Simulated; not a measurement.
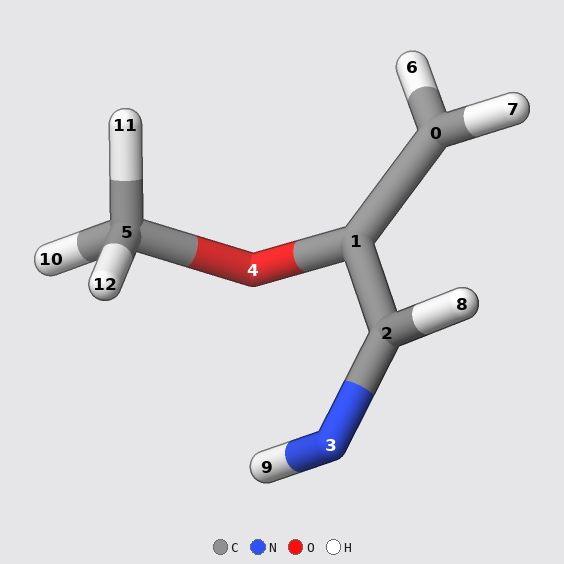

Starting geometry of the run. Atoms are numbered from 0, in the order of the input.

The calculation was set up as follows.

```yaml
crystal:
  periodic: [false, false, false]
  atoms:
    - {symbol: C, position_ang: [0.097500, -1.573100, -1.051200]}
    - {symbol: C, position_ang: [-0.164000, -0.628400, -0.099800]}
    - {symbol: C, position_ang: [0.435700, -0.826700, 1.220300]}
    - {symbol: N, position_ang: [0.268500, -0.119300, 2.282400]}
    - {symbol: O, position_ang: [-1.011900, 0.436300, -0.302000]}
    - {symbol: C, position_ang: [-0.272500, 1.644900, -0.574100]}
    - {symbol: H, position_ang: [-0.408100, -1.416700, -2.024200]}
    - {symbol: H, position_ang: [0.725600, -2.376300, -0.926300]}
    - {symbol: H, position_ang: [1.218700, -1.620000, 1.350600]}
    - {symbol: H, position_ang: [-0.537700, 0.552000, 2.075100]}
    - {symbol: H, position_ang: [-0.996700, 2.444900, -0.698800]}
    - {symbol: H, position_ang: [0.325900, 1.520200, -1.478600]}
    - {symbol: H, position_ang: [0.339400, 1.927500, 0.241300]}
basis:
  gaussian: {orbitals: def2-SVP}
hamiltonian: {xc: pbe, dispersion: d4}
relax: {f_tol: 0.03, max_steps: 200}
```

What the program printed (its end):

```
1353 factors; their error is unknown
mean field -7782.20372501 eV, -285.9907119269 hartree, gradient 2.1e-5 eV, S^2 0.000000; 1 other end points of the search recorded, 0 dependent functions left out
the calculation of the forces begins
reference -7782.20375846 eV, -285.9907131561 hartree; 23, 23 occupied and 96, 96 virtual orbitals, 1353 factors
Total energy: -7782.46377454 eV, -286.0002685709 hartree
Atom 0 at     0.088764    -1.552365    -1.082283 Å, force    -0.001250     0.019330    -0.009022 eV/Å
Atom 1 at    -0.116855    -0.657659    -0.090327 Å, force     0.012062    -0.024255    -0.012453 eV/Å
Atom 2 at     0.466535    -0.813271     1.265128 Å, force    -0.022180     0.002284    -0.004269 eV/Å
Atom 3 at     0.164052    -0.111536     2.296600 Å, force    -0.003448     0.007190     0.011704 eV/Å
Atom 4 at    -0.947913     0.426708    -0.262679 Å, force     0.001357     0.014392     0.012276 eV/Å
Atom 5 at    -0.275761     1.647881    -0.568126 Å, force    -0.015289    -0.010934    -0.003726 eV/Å
Atom 6 at    -0.384674    -1.421980    -2.066348 Å, force     0.002852    -0.004745     0.000943 eV/Å
Atom 7 at     0.713653    -2.440350    -0.907760 Å, force    -0.002522    -0.000349     0.002037 eV/Å
Atom 8 at     1.214787    -1.628242     1.373887 Å, force     0.004089     0.002967     0.006781 eV/Å
Atom 9 at    -0.568240     0.572382     2.013520 Å, force     0.018878    -0.008648    -0.001831 eV/Å
Atom 10 at    -1.046466     2.441541    -0.594240 Å, force     0.004292     0.000559    -0.005823 eV/Å
Atom 11 at     0.224467     1.593010    -1.560946 Å, force     0.001033     0.001250    -0.001576 eV/Å
Atom 12 at     0.488051     1.909181     0.198273 Å, force     0.000126     0.000959     0.004957 eV/Å
Dipole moment:     0.088004     0.119755    -0.504949 e Å
```

Run time: the run behind this (13 atoms in its input) needed 12 s (wall time) on 4 threads of Arm Neoverse V1. The host was shared, and the program was a development build.
